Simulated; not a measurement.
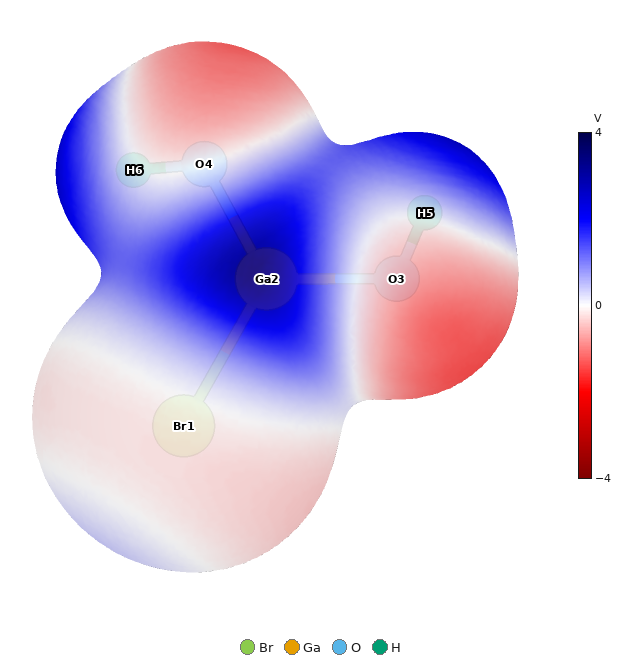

Figure. BrGaH$_{2}$O$_{2}$ (SMILES [OH][Ga]([OH])[Br]). The electrostatic potential painted on the density surface at 0.002 e/bohr³, seen across its widest extent; the colour scale runs from red (negative) to blue (positive).

Geometry: PBE0-D4/def2-SVP.

Level of theory: isolated molecule in a Gaussian basis; Kohn-Sham density functional theory, functional PBE0.

Input

```
crystal:
  periodic: [false, false, false]
  atoms:
    - {symbol: Br, position_ang: [-4.765761, -0.049475, 1.796738]}
    - {symbol: Ga, position_ang: [-2.643704, -0.827272, 1.604301]}
    - {symbol: O, position_ang: [-2.221942, -2.369995, 2.355379]}
    - {symbol: O, position_ang: [-1.393743, 0.068350, 0.721982]}
    - {symbol: H, position_ang: [-1.298287, -2.609144, 2.217574]}
    - {symbol: H, position_ang: [-1.697608, 0.898837, 0.340386]}
basis:
  gaussian:
    orbitals: def2-TZVPD
hamiltonian:
  xc: {name: PBE0}
output: {forces: true, orbitals: {seedname: orbitals}}
```

Command:

```sh
dft run input.yaml --threads 2 --pin off --max-ram 5220MiB --events-out events.jsonl --progress --plain --runs-dir runs
```

Which sites attract a positive test charge, and which a negative one?

Answer. A positive charge is drawn to the negative regions and a negative charge to the positive ones. The most negative region (about −1.4 V, or −32 kcal/mol for a unit charge) lies over O3, the most positive (about +3.1 V, or +71 kcal/mol for a unit charge) over Ga2. Br1 shows a σ-hole: about +0.4 V, or +9 kcal/mol for a unit charge at the tip opposite its bond, against about −0.2 V on its flanks. O3 is a likely acceptor of a hydrogen bond.

Cost: the run behind this (6 atoms in its input) took 7.5 s of wall time on 2 threads of Arm Neoverse V2. The host was shared, so the time is rough. The program was a development build.
